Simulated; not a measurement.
## WSi2N4/WSi2N4 (MoSi2N4 type bilayer): converging the G0W0 gap

How do accuracy and time trade against each other in G0W0 on WSi2N4/WSi2N4 (MoSi2N4 type bilayer)?

Main program and level: unnamed code; G0W0 on PBEsol, plane waves, PAW; PAW set soft_1.

## Step 1: The starting structure

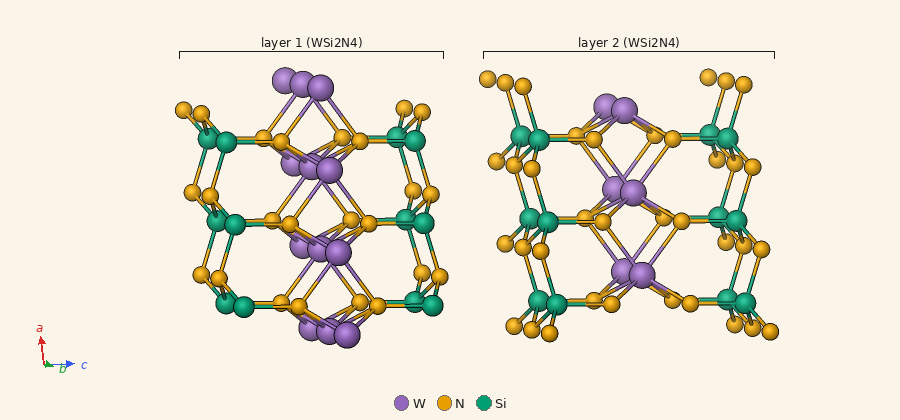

The cell as given, from the side, with the c axis across the page (tungsten purple, nitrogen orange, silicon teal). 3×2×1 cells are drawn. Bonds to atoms that aren't drawn are left out. Some periodic images of atoms are drawn too.

The cell holds 14 atoms: 2 W, 8 N and 4 Si. Cell: a = 2.883 Å, b = 2.883 Å, c = 56.900 Å, α = 90.0°, β = 90.0°, γ = 120.0°. It derives from N4Si2W1. Regions: layer 1 (WSi2N4), 7 atoms (1 W, 4 N and 2 Si); layer 2 (WSi2N4), 7 atoms (1 W, 4 N and 2 Si). Vacuum lies along c.

As a file:

```xyz
14
Lattice="2.8826 0.0000 0.0000 -1.4413 2.4964 0.0000 0.0000 0.0000 56.9000" Properties=species:S:1:pos:R:3
W     0.0000    0.0000   23.5179
N     0.0000    1.6643   24.7595
N     0.0000    1.6643   22.2751
Si    0.0000    1.6643   26.4929
Si    0.0000    1.6643   20.5401
N     1.4413    0.8321   26.9967
N     1.4413    0.8321   20.0321
W     1.4413    0.8321   33.3821
N     0.0000    1.6643   34.6249
N     0.0000    1.6643   32.1405
Si    0.0000    1.6643   36.3599
Si    0.0000    1.6643   30.4071
N     0.0000    0.0000   36.8679
N     0.0000    0.0000   29.9033
```

The structure was relaxed with PBEsol-D3(BJ). The runs that relaxed it are not among those shown. Spin-orbit coupling is left out unless a step names it. The Coulomb interaction is cut off across the vacuum.

## Step 2: 244 empty bands, screening to 41 eV

G0W0 replaces the xc potential by the self-energy, built once from these orbitals. Only a window of levels is corrected, while the sums run over the empty bands that the input names. This step takes PAW set soft_1 files.

Contents of input.yaml:

```yaml
crystal:
  lattice:
    - [2.8825925047, 0.0, 0.0]
    - [-1.4412962523, 2.4963983378, 0.0]
    - [0.0, 0.0, 56.9]
  atoms:
    - { symbol: W, position: [0.0, 0.0, 0.4133203399] }
    - { symbol: "N", position: [0.3333333333, 0.6666666667, 0.4351404233] }
    - { symbol: "N", position: [0.3333333333, 0.6666666667, 0.3914787522] }
    - { symbol: Si, position: [0.3333333333, 0.6666666667, 0.4656037339] }
    - { symbol: Si, position: [0.3333333333, 0.6666666667, 0.3609861213] }
    - { symbol: "N", position: [0.6666666667, 0.3333333333, 0.4744589381] }
    - { symbol: "N", position: [0.6666666667, 0.3333333333, 0.352058323] }
    - { symbol: W, position: [0.6666666667, 0.3333333333, 0.5866796601] }
    - { symbol: "N", position: [0.3333333333, 0.6666666667, 0.6085212478] }
    - { symbol: "N", position: [0.3333333333, 0.6666666667, 0.5648595767] }
    - { symbol: Si, position: [0.3333333333, 0.6666666667, 0.6390138787] }
    - { symbol: Si, position: [0.3333333333, 0.6666666667, 0.5343962661] }
    - { symbol: "N", position: [0.0, 0.0, 0.647941677] }
    - { symbol: "N", position: [0.0, 0.0, 0.5255410619] }
  periodic: [true, true, false]
kpoints:
  mp_grid: { grid: [9, 9, 1] }
hamiltonian:
  xc: pbesol
  pseudopotentials: { kind: paw, paw: { folder: soft_1 }, xc_functional: pbe }
scf:
  occupations: { method: fixed }
gw:
  n_empty_bands: 244
  ecut_chi: 41
  qp_bands: [v4, c4]
  qp_kpoints: band_edges
  screening: { model: contour_deformation }
```

Run with:

```
$ dft run input.yaml --threads 3 --pin off --max-ram 92160MiB --backend cuda --events-out ev --progress --plain --runs-dir out --devices 1 --max-vram 13GiB
```

Numbers of over 12 decimals in the logs are rounded to 6 here.

Log:

```text
GPUs: using 1 of 1 available (devices: 1).
Engine: dft, x86_64-unknown-linux-gnu
Pseudopotentials: kind: paw
Pseudopotential: W, paw, valence charge 14, recommended cutoff 420 eV (normal), soft_1/W.paw
Pseudopotential: N, paw, valence charge 5, recommended cutoff 420 eV (normal), soft_1/N.paw
Pseudopotential: Si, paw, valence charge 4, recommended cutoff 420 eV (normal), soft_1/Si.paw
Functional definition: PBEsol
  exchange = pbesol_x
  correlation = pbesol_c
device memory: the entry about to start is reckoned to put 4.5 GiB on a device that reports 53.5 GiB free (of which the cap on the GPU budget leaves the run 13.0 GiB)
GPU FFT provider: cuFFT
GPU libraries: cuBLAS 13.8.2, cuFFT 12.4.0, cuSOLVER 12.3.4
Crystal: 14 atoms, lattice volume = 409.458 Å³
Basis set: ecut = 420 eV, 7991 PW (Γ)
Bands: 56, of which v1, the nominal top of the filled ones, is band 42 counted from 1 (41 counted from 0)
Symmetry: 12 space group operations
Space group: P-3m1 (ITA 164), of the structure as read, at distance tolerance 7.4e-5 Å
k-points: 12 of 81
Non-local potential: W, projectors of the file, l = 0: 3, l = 1: 2, l = 2: 2, l = 3: 1
Non-local potential: N, projectors of the file, l = 0: 2, l = 1: 2, l = 2: 1
Non-local potential: Si, projectors of the file, l = 0: 2, l = 1: 2, l = 2: 1
PAW form: soft (Blöchl's): semilocal exchange-correlation on the pseudo side does not see the compensation charge
PAW frozen core: W, regenerated for the run's functional, and the local potential with it (the file was generated under x = pbe(κ = 0.804, μ = 0.219515), c = pbe(β = 0.066725))
PAW frozen core: N, regenerated for the run's functional, and the local potential with it (the file was generated under x = pbe(κ = 0.804, μ = 0.219515), c = pbe(β = 0.066725))
PAW frozen core: Si, regenerated for the run's functional, and the local potential with it (the file was generated under x = pbe(κ = 0.804, μ = 0.219515), c = pbe(β = 0.066725))
PAW one-centre angular grid: W, 590 points (default); XC on 64 Gauss nodes
PAW one-centre angular grid: N, 110 points (default); XC on 64 Gauss nodes
PAW one-centre angular grid: Si, 110 points (default); XC on 64 Gauss nodes
Initial density: superposition of atomic densities (neutral atoms: chi_scale 0, normalization atom)
Initial wavefunctions: pseudopotential atomic-orbital guess
GPU buffer pool allocated for 153600 grid points (all kernels)
GPU transforms: local potential and band sums: pruned to the plane-wave sphere, on 20×20×384
Functional: x = pbesol(κ = 0.804, μ = 0.123457), c = pbesol(β = 0.046)
SCF iter   1: F=—  HF=-26058.039480 eV  |F-HF|=—  |Δ(HF+E_count)|=         —  Δρ=1.03e-1  dr2=4.72e1  ethr=3.10e-3  ⟨swp⟩=7.6  Hψ=3997  notcnv=0  defer=136
preconditioner: auto → Resta (q_TF=auto, 2.095 Å⁻¹)  ε∞=2.2  [insulator: Δε(μ)=2.377 eV  Ē_g=13.846 eV  n_scr=36 (ndim 8)  ℏωp=15.1 eV  f_vac=0.641  ε∞_Penn≈2.2  vacuum switching on, ρ_ref=1.4e-2 e/Å³]
SCF iter   2: F=—  HF=-26045.629053 eV  |F-HF|=—  |Δ(HF+E_count)|=    1.24e1  Δρ=4.27e-2  dr2=7.89e0  ethr=3.10e-3  ⟨swp⟩=5.9  Hψ=2717  notcnv=0  defer=127
SCF iter   3: F=—  HF=-26044.304489 eV  |F-HF|=—  |Δ(HF+E_count)|=    1.32e0  Δρ=1.82e-2  dr2=9.94e-1  ethr=3.10e-3  ⟨swp⟩=4.5  Hψ=1549  notcnv=0  defer=137
SCF iter   4: F=—  HF=-26044.122639 eV  |F-HF|=—  |Δ(HF+E_count)|=   1.82e-1  Δρ=7.82e-3  dr2=1.52e-1  ethr=1.18e-3  ⟨swp⟩=3.2  Hψ=1132  notcnv=0  defer=135
SCF iter   5: F=—  HF=-26044.111689 eV  |F-HF|=—  |Δ(HF+E_count)|=   1.10e-2  Δρ=1.14e-3  dr2=1.34e-2  ethr=1.80e-4  ⟨swp⟩=3.0  Hψ=1226  notcnv=0  defer=140
SCF iter   6: F=—  HF=-26044.110762 eV  |F-HF|=—  |Δ(HF+E_count)|=   9.26e-4  Δρ=6.55e-4  dr2=4.39e-3  ethr=1.59e-5  ⟨swp⟩=5.1  Hψ=1405  notcnv=0  defer=144
SCF iter   7: F=—  HF=-26044.110505 eV  |F-HF|=—  |Δ(HF+E_count)|=   2.57e-4  Δρ=2.84e-4  dr2=7.33e-4  ethr=5.22e-6  ⟨swp⟩=3.8  Hψ=1226  notcnv=0  defer=144
SCF iter   8: F=—  HF=-26044.110575 eV  |F-HF|=—  |Δ(HF+E_count)|=   6.91e-5  Δρ=1.41e-4  dr2=1.42e-4  ethr=8.73e-7  ⟨swp⟩=3.3  Hψ=1351  notcnv=0  defer=143
SCF iter   9: F=—  HF=-26044.110569 eV  |F-HF|=—  |Δ(HF+E_count)|=   5.61e-6  Δρ=3.86e-5  dr2=5.54e-6  ethr=1.69e-7  ⟨swp⟩=3.5  Hψ=1304  notcnv=0  defer=142
SCF iter  10: F=—  HF=-26044.110573 eV  |F-HF|=—  |Δ(HF+E_count)|=   4.14e-6  Δρ=7.30e-6  dr2=3.11e-7  ethr=6.60e-9  ⟨swp⟩=3.7  Hψ=1555  notcnv=0  defer=141
SCF iter  11: F=-26044.110573 eV  HF=-26044.110573 eV  |F-HF|=9.87e-9  |Δ(HF+E_count)|=   2.04e-7  Δρ=2.93e-6  dr2=3.08e-8  ethr=1.19e-10  ⟨swp⟩=26.8  Hψ=5557  notcnv=0
SCF 1 converged in 11 iterations: F = -26044.110573 eV  dr2 = 3.08e-8
  greatest PAW one-centre occupation: 0.999 electrons in one spin orbital (limit 2), on the W atom at site 7 (counted from 0), in its partial waves of l = 0
device memory: the entry about to start is reckoned to put 5.5 GiB (of the 5.7 GiB reckoned in all, the device holds 0.1 GiB already) on a device that reports 48.1 GiB free (of which the cap on the GPU budget leaves the run 12.9 GiB)
NSCF: frozen V_eff on 12 k-points
the band table was solved once the SCF had ended and its energy, with any forces and stress, was formed, with the checks that follow a solve (4226 applications of the Hamiltonian). They found nothing against the state; the energy, forces and stress were not computed again (output.eigenvalues in the input reference)
device memory: the entry about to start is reckoned to put 5.2 GiB on a device that reports 41.5 GiB free (of which the cap on the GPU budget leaves the run 13.0 GiB)
NSCF: frozen V_eff on 12 k-points
G₀W₀ screening: q 1/12
[... further progress lines ...]
device memory: the entry about to start is reckoned to put 1.4 GiB on a device that reports 57.2 GiB free (of which the cap on the GPU budget leaves the run 13.0 GiB)
NSCF: frozen V_eff on 1 k-points
SCF converged after 11 iterations
Free energy (F): -26044.110573 eV
Harris-Foulkes:  -26044.110573 eV  (|F-HF|=9.87e-9)
Internal energy: -26044.110573 eV  (E = F + TS)
E sigma→0 (E₀):  -26044.110573 eV
Fermi energy:    -5.118142 eV
--- Per-component energies (eV) ---
  E_band       = -1730.941349
  E_kinetic    = 2076.885971
  E_local      = -711815.007487  (includes V_loc(G=0)·N_el)
  E_nonlocal   = 320.533183
  E_hartree    = 354727.459180
  E_xc         = -1237.822212
  E_vxc        = -1267.975134  (∫ρ·V_xc dr)
  E_paw        = -19881.962531  (= ΣΔE_a)
  E_vpaw       = -500.259376  (= ΣTr[D̂ρ^β])
  E_aug_tail   = 0.007183  (compensation charges beyond the density's cutoff)
  E_ewald      = 349765.001390
  E_core_change = 0.794749  (= ΣΔE_core)
  E_smearing   = -0.000000  (= −TS)
  E_closure    = -0.000000  (closes the sum)
  Σ components = -26044.110573   (vs F -26044.110573, Δ=0.00e0)
--- Band table (eV; the first three rows and the last of 12) ---
  k-point 0: bands = [... 38 lower, -8.0537, -7.5518, -5.2150, -5.1181, -2.2191, -2.2191, -2.2182, -2.2182, ... 10 higher]
  k-point 1: bands = [... 38 lower, -7.7861, -7.4906, -5.4901, -5.4520, -2.4552, -2.3646, -2.2161, -2.2151, ... 10 higher]
  k-point 2: bands = [... 38 lower, -7.9226, -7.5751, -6.3028, -6.2863, -2.2792, -2.2072, -2.1173, -2.1161, ... 10 higher]
  k-point 11: bands = [... 38 lower, -7.7709, -7.7709, -5.5305, -5.5305, -3.0888, -3.0888, -0.5250, -0.3328, ... 10 higher]
  ° read free of the cell's end (the report's vacuum.weakly_bound_levels)
--- G₀W₀: contour deformation, 6 samples at zero and on the imaginary axis and 2 off it, 81 q-points, 244 empty bands' worth ---
  eigenvalues of the whole cell's RPA ε∞ on this k-mesh (on a slab, of 1 + 4πα/V) = 1.2674, 3.5393, 3.5393; static W/v taken at q = 0 is 0.413913
  bands read: the sum over 286 bands ends inside a degenerate multiplet in 2 slots, whose members it reads at an even weight; the widest, k=0: bands 286 to 287 (counted from 1) at 1/2 each
  gw.qp_kpoints: band_edges: 9 of 12 stored k-points solved, in 1 pass; an edge of the gap read off the rows below is read off those points alone
    valence top: of the k-points left out ik 7 came nearest to being solved in a further pass, in band 42 (counted from 1, as in the quasiparticle table): it holds the edge there only if its correction is more favourable than any solved in that band by at least 1.318 eV; those differ by 0.260 eV
    conduction bottom: of the k-points left out ik 6 came nearest to being solved in a further pass, in band 43 (counted from 1, as in the quasiparticle table): it holds the edge there only if its correction is more favourable than any solved in that band by at least 0.928 eV; those differ by 0.276 eV
    ik  band        ε_KS         Σx   Σc(E_QP)       V_xc       Z   E_QP_lin       E_QP  E_QP is
     0    39     -8.0537   -22.2777     3.3887   -19.1085  0.7708    -7.8349    -7.8342  root
     0    40     -7.5518   -21.6171     3.7707   -17.7102  0.7795    -7.6882    -7.6879  root
     0    41     -5.2150   -20.6186     1.3755   -19.6018  0.7889    -4.8575    -4.8563  root
     0    42     -5.1181   -20.7904     1.4441   -19.7200  0.7892    -4.7457    -4.7444  root
     0    43     -2.2191   -15.1960    -3.4381   -19.9915  0.7830    -0.8284    -0.8617  root
     0    44     -2.2191   -15.1960    -3.4381   -19.9915  0.7830    -0.8284    -0.8617  root
     0    45     -2.2182   -15.1972    -3.4396   -19.9944  0.7830    -0.8271    -0.8605  root
     0    46     -2.2182   -15.1972    -3.4396   -19.9944  0.7830    -0.8271    -0.8605  root
     1    39     -7.7861   -21.8685     3.7465   -18.1018  0.7771    -7.8064    -7.8064  root
     1    40     -7.4906   -21.8487     3.7920   -17.9711  0.7798    -7.5762    -7.5761  root
     1    41     -5.4901   -20.7669     1.6236   -19.4808  0.7863    -5.1538    -5.1526  root
     1    42     -5.4520   -20.8035     1.6457   -19.4987  0.7867    -5.1123    -5.1111  root
     1    43     -2.4552   -14.1210    -3.5159   -18.8992  0.7921    -1.1672    -1.1929  root
     1    44     -2.3646   -14.3800    -3.4824   -19.1540  0.7899    -1.0449    -1.0730  root
     1    45     -2.2161   -15.3144    -3.4797   -20.1468  0.7833    -0.8304    -0.8635  root
     1    46     -2.2151   -15.3173    -3.4801   -20.1502  0.7833    -0.8292    -0.8623  root
     2    39     -7.9226   -21.5064     3.8026   -17.5621  0.7751    -8.0646    -8.0643  root
     2    40     -7.5751   -21.7378     3.7880   -17.8218  0.7781    -7.7033    -7.7030  root
     2    41     -6.3028   -20.3705     1.8780   -18.7491  0.7806    -6.0470    -6.0461  root
     2    42     -6.2863   -20.4014     1.8930   -18.7651  0.7809    -6.0305    -6.0296  root
     2    43     -2.2792   -14.2081    -3.5898   -19.0595  0.7909    -0.9905    -1.0176  root
     2    44     -2.2072   -14.3439    -3.5699   -19.1984  0.7894    -0.8935    -0.9226  root
     2    45     -2.1173   -15.6418    -3.6620   -20.6499  0.7835    -0.7376    -0.7712  root
     2    46     -2.1161   -15.6453    -3.6619   -20.6537  0.7834    -0.7360    -0.7696  root
[...]
11    39     -7.7709   -21.1727     3.6723   -17.1780  0.7756    -8.0949    -8.0933  root
    11    40     -7.7709   -21.1727     3.6723   -17.1780  0.7756    -8.0949    -8.0933  root
    11    41     -5.5305   -20.7333     1.4754   -19.6758  0.7896    -5.1141    -5.1125  root
    11    42     -5.5305   -20.7333     1.4754   -19.6758  0.7896    -5.1141    -5.1125  root
    11    43     -3.0888   -16.7209    -2.9502   -20.9096  0.7907    -1.8288    -1.8502  root
    11    44     -3.0888   -16.7209    -2.9502   -20.9096  0.7907    -1.8288    -1.8502  root
    11    45     -0.5250   -13.4986    -4.5775   -19.3261  0.7771     0.7660     0.7251  root
    11    46     -0.3328   -15.4149    -4.6883   -21.4194  0.7637     1.0377     0.9833  root
```

Wall time 93 s (1 × NVIDIA H100 80GB HBM3 (shared by 6 runs) with 3 threads of AMD EPYC 7R13 (Zen 3), shared host); peak memory 1.9 GiB; 2.5 min of CPU time.

This step gave:

* bands summed: 286
* plane waves in the screening matrix: 293
* q-points in the mesh: 81
* G0W0 gap on the mesh: 2.708 eV
* k of the valence top: 0, 0, 0
* k of the conduction bottom: 0, 0.4444, 0
* starting gap on the mesh: 2.000 eV
* Z at the valence top: 0.7892
* Z at the conduction bottom: 0.8183
* least direct G0W0 gap on the computed points: 3.262 eV

The gap on the mesh goes from 2.00 eV to 2.71 eV, a correction of +0.71 eV. Between the two edge states, bare exchange in place of the xc potential would open the gap by 6.09 eV, and correlation takes back 5.38 eV.

(Part 1 of 2 ends here.)

[Paths, hosts, dates, memory and timing lines, banners, echoed tables and standing remarks are left out of the program output.]

[Logs are printed without paths, hosts, clocks, repeated set-up lines and the standing remarks that a program may print on its own settings, such as how far it seeks lower states.]

[Runs of the session that timed out or met a known fault of the program may be left out.]

[Cells called generated may have been cut or substituted from an entry of the Crystallography Open Database or the Materials Project.]

[Hosts, paths, dates, database ids (printed as entryN), source tags and the programs' standing remarks are cut or masked in the printed files.]
